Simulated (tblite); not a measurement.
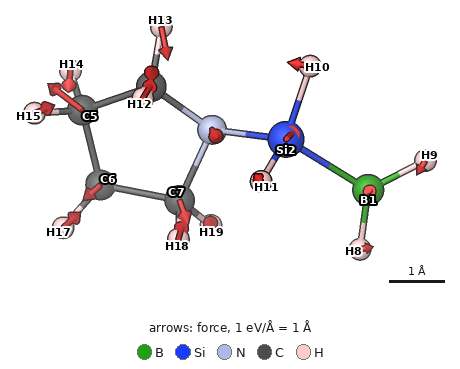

Starting geometry of C4H12BNSi with the computed forces as red arrows. Style: ball-and-stick. Shown at a tilt.

Method: GFN2-xTB geometry optimisation, gas phase (tblite). 

What follows when this structure is relaxed?

It isn't relaxed: the largest force vector, on the N atom, is 1.10 eV/Å. The final displacements have little in common with the starting forces (cosine between the two patterns 0.21). After 122 geometry steps the energy has fallen by 42.1 kJ/mol. An H atom moves most after the best rigid fit: 0.85 Å. Largest moves by element: H 0.85 Å, N 0.56 Å, C 0.40 Å, B 0.30 Å, Si 0.16 Å. Near-neighbour distances that change, for instance: N–Si 1.789 → 1.721 Å, C–H 1.129 → 1.100 Å, C–N 1.462 → 1.441 Å, C–C 1.517 → 1.538 Å. Among the angles between lasting bonds that change: Si–N–C 112.6° → 126.5°, Si–N–C 112.6° → 124.5°, N–Si–H 109.6° → 101.8°. Among other motions, torsion angles change about B–Si by about 50°. The run took 1.4 s on 1 thread of Arm Neoverse N1 (shared host).
